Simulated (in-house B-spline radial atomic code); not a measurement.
The uranium ion U⁴⁰⁺; electrons: 2s2 2p6 3s2 3p6 3d10 4s2 4p6 4d10 4f8 (open shells shared over both j by 2j + 1). Theory: Dirac-Hartree-Fock, average of configuration, Fermi nucleus, basis-set limit (computed with an in-house B-spline radial code).

Wanted: the large and small radial components of the 4f5/2 spinor.

The spinor has κ = 3: the large component has l = 3 and 0 radial nodes, the small one has l = 2. The small component carries 0.31 % of the norm; ⟨r⟩ = 0.304 bohr and the eigenvalue is −1869 eV.

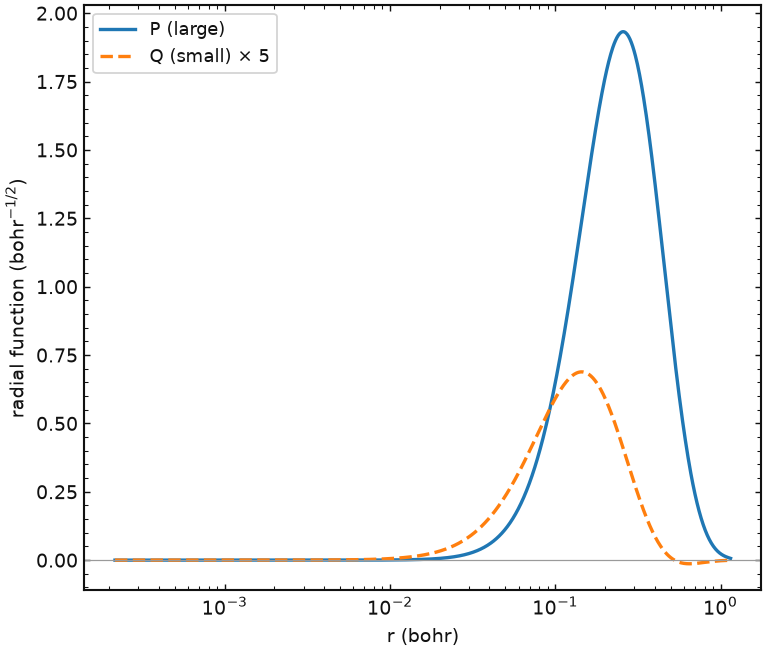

Timing: the calculation behind this took 1.2 s on one thread (processor not recorded).
